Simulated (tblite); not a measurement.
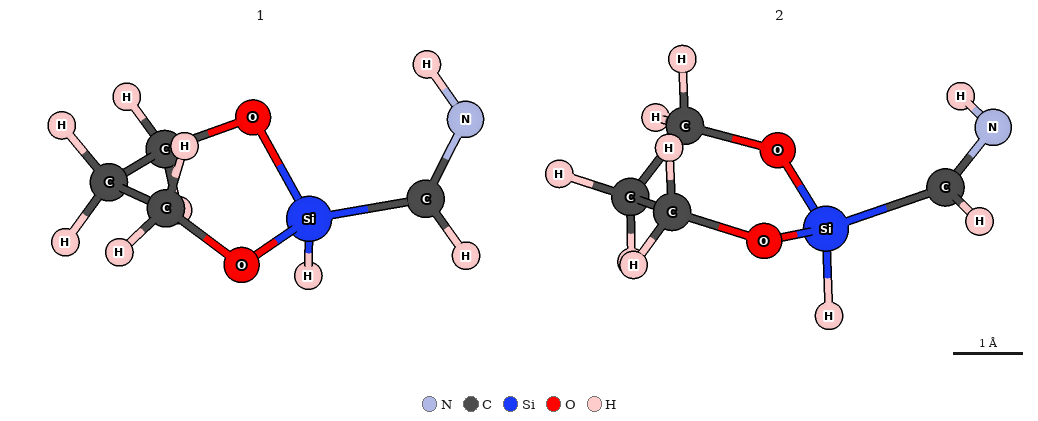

Two geometries of C$_{4}$H$_{9}$NO$_{2}$Si, drawn at one scale. One is the start of a relaxation, the other its converged end. A ball-and-stick model, seen from a free direction.

The calculation used GFN2-xTB geometry optimisation, gas phase in tblite. 

Question: Which geometry has the lower energy?

Answer: Structure 2 is the relaxed one. After 158 geometry steps the energy has fallen by 23.0 kcal/mol. The largest moves after the best rigid fit, 1.49 Å, are those of H atoms. Largest moves by element: H 1.49 Å, O 0.60 Å, N 0.56 Å, C 0.39 Å, Si 0.20 Å. Near-neighbour distances that change, for instance: O–Si 1.743 → 1.633 Å, C–Si 2.981 → 2.881 Å, C–Si 1.803 → 1.896 Å, O–Si 1.709 → 1.630 Å. Bond angles that change, for instance: Si–O–C 102.6° → 121.5°, Si–O–C 112.4° → 121.5°, O–C–H 113.7° → 108.2°. Among other motions, torsion angles change about C–O by about 90°, C–C by about 85°, O–Si by about 40°. The run took 1.9 s on 1 thread of Arm Neoverse N1 (shared host).
